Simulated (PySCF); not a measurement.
**Atomic calculation for Zr²⁺**

System: Zr²⁺, configuration 1s2 2s2 2p6 3s2 3p6 3d10 4s2 4p6 4d1 5s1, multiplicity 3.
Method: unrestricted wB97X, x2c-TZVPPall plus 1 even-tempered diffuse shell per l, spin-free X2C-1e, Gaussian nucleus (PySCF).

**Input file**
```python
from pyscf import gto, scf, dft, mp, cc
import basis_set_exchange as bse
mol = gto.M(atom="Zr 0 0 0", charge=2, spin=2, symmetry="D2h",
            basis=gto.basis.parse(bse.get_basis("x2c-TZVPPall", elements=["Zr"], fmt="nwchem", augment_diffuse=1)),
            nucmod="G")
mf = dft.UKS(mol, xc="WB97X").sfx2c1e()
mf.irrep_nelec = {'Ag': (7, 6), 'B1g': (2, 1), 'B2g': (1, 1), 'B3g': (1, 1), 'B1u': (3, 3), 'B2u': (3, 3), 'B3u': (3, 3)}
mf.kernel()
```

The script is an equivalent of what the driver set up; the driver started from orbitals of its own, so the log can be shorter than this script's would be, and it computed the properties (radii, ⟨L²⟩, response) afterwards. It held the occupations shell by shell, which the script's counts by irreducible representation don't always enforce.

**Log (extracts)**
```
damping factor = 0
level_shift factor = 0
DIIS = <class 'pyscf.scf.diis.CDIIS'>
diis_start_cycle = 1
diis_space = 10
diis_damp = 0
SCF conv_tol = 1e-09
SCF conv_tol_grad = None
number electrons alpha = 20  beta = 18
XC functionals = WB97X
    J.-D. Chai and M. Head-Gordon.,  J. Chem. Phys. 128, 084106 (2008)
cycle= 1 E= -3597.50263442604  delta_E= -0.00751  |g|= 0.0394  |ddm|= 0.273
cycle= 2 E= -3597.50296346672  delta_E= -0.000329  |g|= 0.0158  |ddm|= 0.0635
cycle= 3 E= -3597.50337968038  delta_E= -0.000416  |g|= 0.00902  |ddm|= 0.0485
cycle= 4 E= -3597.50355670321  delta_E= -0.000177  |g|= 0.01  |ddm|= 0.0167
cycle= 5 E= -3597.50268700927  delta_E= 0.00087  |g|= 0.00189  |ddm|= 0.144
cycle= 6 E= -3597.50268276601  delta_E= 4.24e-06  |g|= 0.000443  |ddm|= 0.0137
cycle= 7 E= -3597.50268274704  delta_E= 1.9e-08  |g|= 8.75e-05  |ddm|= 0.00246
cycle= 8 E= -3597.50268274978  delta_E= -2.73e-09  |g|= 8.31e-06  |ddm|= 0.000244
cycle= 9 E= -3597.50268274967  delta_E= 1.09e-10  |g|= 1.15e-06  |ddm|= 6.8e-05
converged SCF energy = -3597.50268274967  <S^2> = 2.0008702  2S+1 = 3.0005801
```

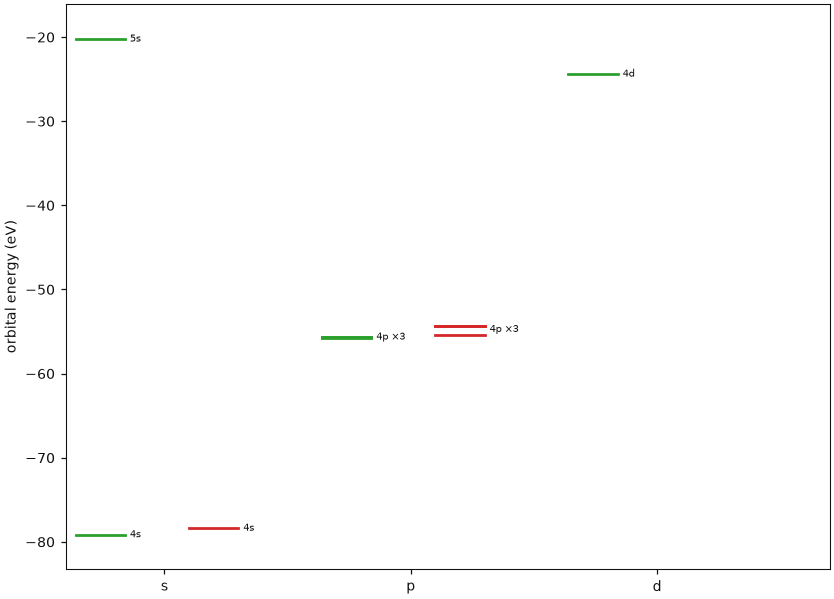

Figure 1. Orbital energies of the mean field, from the top down to −79.1 eV, by angular momentum, α spin at the left of each column and β at the right; ×n counts the orbitals under one label. The highest filled orbital is 5s α at −20.2 eV, the lowest empty one d α at −16.2 eV.

**Results in brief**

| quantity | value |
| --- | --- |
| outcome | converged |
| total energy | −3597.5027 hartree |
| ⟨S²⟩ | 2.001 |
| ⟨L²⟩ | 6.01 |
| SCF iterations | 9 |
| hardware | 1 CPU thread, shared host |
| CPU time | 7.9 s (integrals apart) |

**Notes**

This is not the ground configuration of the species.
